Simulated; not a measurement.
# C4H7NO (2-methyloxazoline): HF/3-21G

What is the energy change on altering one bond length of C4H7NO (2-methyloxazoline) at HF/3-21G? 

Program for the calculation: unnamed code.

65 further runs of the same task are left out: 65 set aside as unsound or not needed. Runs told in other sessions of the task aren't counted.

### 1 The structure to begin with

The species is C4H7NO (13 atoms), meant as a singlet with charge 0. As SMILES, `CC1=NCCO1`. Geometry: relaxed at PBE0-D4/def2-TZVP.

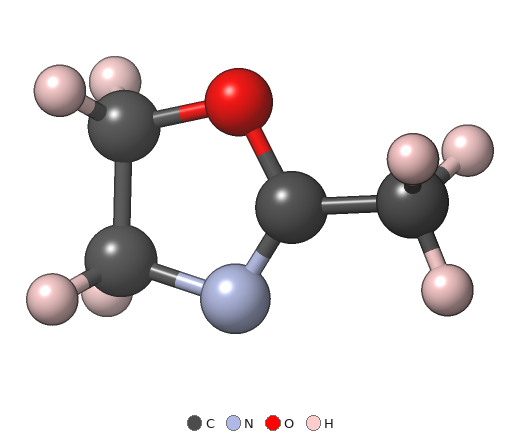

The structure, seen from a chosen angle (carbon dark grey, nitrogen light blue, oxygen red, hydrogen pink).

### 2 A single-point energy at HF/3-21G

Input file input.yaml:

```yaml
crystal:
  periodic: [false, false, false]
  atoms:
    - {symbol: C, position_ang: [-1.359820, -0.816450, 1.439010]}
    - {symbol: C, position_ang: [-0.377510, -0.344290, 0.437550]}
    - {symbol: "N", position_ang: [0.524080, -1.035830, -0.117470]}
    - {symbol: C, position_ang: [1.239190, -0.145560, -1.023300]}
    - {symbol: C, position_ang: [0.543370, 1.217660, -0.863660]}
    - {symbol: O, position_ang: [-0.484280, 0.966720, 0.105630]}
    - {symbol: H, position_ang: [-1.197090, -1.872220, 1.640680]}
    - {symbol: H, position_ang: [-2.375960, -0.662720, 1.069020]}
    - {symbol: H, position_ang: [-1.258220, -0.243200, 2.363190]}
    - {symbol: H, position_ang: [2.297590, -0.110470, -0.751630]}
    - {symbol: H, position_ang: [1.180300, -0.529250, -2.045330]}
    - {symbol: H, position_ang: [0.070050, 1.576310, -1.779680]}
    - {symbol: H, position_ang: [1.198290, 1.999320, -0.474030]}
basis:
  gaussian: {orbitals: 3-21G.json}
hamiltonian: {xc: hf}
accuracy: high
output: {orbitals: {seedname: orbitals}}
```

The basis set 3-21G is read from a file made from the Basis Set Exchange's data (not shown).

On the command line:

```bash
dft run input.yaml --threads 1 --pin off --max-ram 3480MiB --events-out events.jsonl --progress --plain --runs-dir runs
```

The log of the run:

```text
Warning: RAYON_NUM_THREADS=1 ignored (pool sized by the plan → 1); use --threads N
Functional definition: HF
  name "HF"
  exchange = exact_x
  correlation = 0
1704 factors; integrals over basis functions are off by at most 1.0e-8 eV
mean field evaluation 1: about -7704.3515 eV, gradient 3.2e1 eV
mean field evaluation 2: about -7704.9451 eV, gradient 3.3e1 eV
mean field evaluation 4: about -7707.5428 eV, gradient 3.7e0 eV
mean field evaluation 8: about -7707.5976 eV, gradient 4.0e-1 eV
mean field evaluation 16: about -7707.5992 eV, gradient 1.6e-8 eV
mean field -7707.59921303 eV, -283.2490466803 hartree, gradient 1.8e-8 eV, S^2 0.000000; 0 other end points of the search recorded, 0 dependent functions left out
reference -7707.59921303 eV, -283.2490466803 hartree; 23, 23 occupied and 45, 45 virtual orbitals, 1704 factors
Total energy: -7707.59921303 eV, -283.2490466803 hartree
```

Run time: 1.1 s. Hardware: 1 thread of Arm Neoverse V2, shared host; peak memory 0.17 GiB.

### 3 The distorted shape

Input file molecule.yaml:

```yaml
crystal:
  periodic: [false, false, false]
  atoms:
    - {symbol: C, position_ang: [-1.330375, -0.624605, 1.950025]}
    - {symbol: C, position_ang: [-0.348065, -0.152445, 0.948565]}
    - {symbol: N, position_ang: [0.553525, -0.843985, 0.393545]}
    - {symbol: C, position_ang: [1.268635, 0.046285, -0.512285]}
    - {symbol: C, position_ang: [0.572815, 1.409505, -0.352645]}
    - {symbol: O, position_ang: [-0.454835, 1.158565, 0.616645]}
    - {symbol: H, position_ang: [-1.167645, -1.680375, 2.151695]}
    - {symbol: H, position_ang: [-2.346515, -0.470875, 1.580035]}
    - {symbol: H, position_ang: [-1.228775, -0.051355, 2.874205]}
    - {symbol: H, position_ang: [2.327035, 0.081375, -0.240615]}
    - {symbol: H, position_ang: [1.180300, -0.529250, -2.045330]}
    - {symbol: H, position_ang: [0.099495, 1.768155, -1.268665]}
    - {symbol: H, position_ang: [1.227735, 2.191165, 0.036985]}
basis:
  gaussian:
    orbitals: 3-21G.json
accuracy: high
total_charge: 0
output:
  orbitals: {seedname: orbitals}
hamiltonian:
  xc: hf
```

The basis set 3-21G is read from a file made from the Basis Set Exchange's data (not shown).

On the command line:

```bash
dft run molecule.yaml --threads 1 --pin off --max-ram 3480MiB --events-out events.jsonl --progress --plain --runs-dir runs
```

The log of the run:

```text
Warning: RAYON_NUM_THREADS=1 ignored (pool sized by the plan → 1); use --threads N
[... 4 set-up lines as earlier in the session ...]
1705 factors; integrals over basis functions are off by at most 8.6e-9 eV
mean field evaluation 1: about -7702.0208 eV, gradient 3.2e1 eV
mean field evaluation 2: about -7702.6296 eV, gradient 3.3e1 eV
mean field evaluation 4: about -7705.2846 eV, gradient 3.7e0 eV
mean field evaluation 8: about -7705.3428 eV, gradient 1.8e-1 eV
mean field evaluation 16: about -7705.3430 eV, gradient 1.9e-8 eV
mean field -7705.34301429 eV, -283.1661329059 hartree, gradient 1.9e-8 eV, S^2 0.000000; 0 other end points of the search recorded, 0 dependent functions left out
reference -7705.34301429 eV, -283.1661329059 hartree; 23, 23 occupied and 45, 45 virtual orbitals, 1705 factors
Total energy: -7705.34301429 eV, -283.1661329059 hartree
```

Run time: 1.1 s. Hardware: 1 thread of Arm Neoverse V2, shared host; peak memory 0.17 GiB.

### 4 Results

Level: HF/3-21G.

```
                                                          quantity          value
                                         first shape: total energy  -283.24905 Eh
                                          first shape: HOMO energy       -9.89 eV
                                          first shape: LUMO energy        5.37 eV
                                        first shape: HOMO–LUMO gap       15.27 eV
                                     distorted shape: total energy  -283.16613 Eh
                                      distorted shape: HOMO energy       -9.53 eV
                                      distorted shape: LUMO energy        3.79 eV
                                    distorted shape: HOMO–LUMO gap       13.32 eV
energy change with the C4–H11 bond stretched from 1.093 to 1.640 Å       2.256 eV
```

What this shows: With the C4–H11 bond stretched from 1.093 to 1.640 Å the energy rises by 2.26 eV (52 kcal/mol). The first shape isn't relaxed at this level, so the change isn't measured from a minimum.
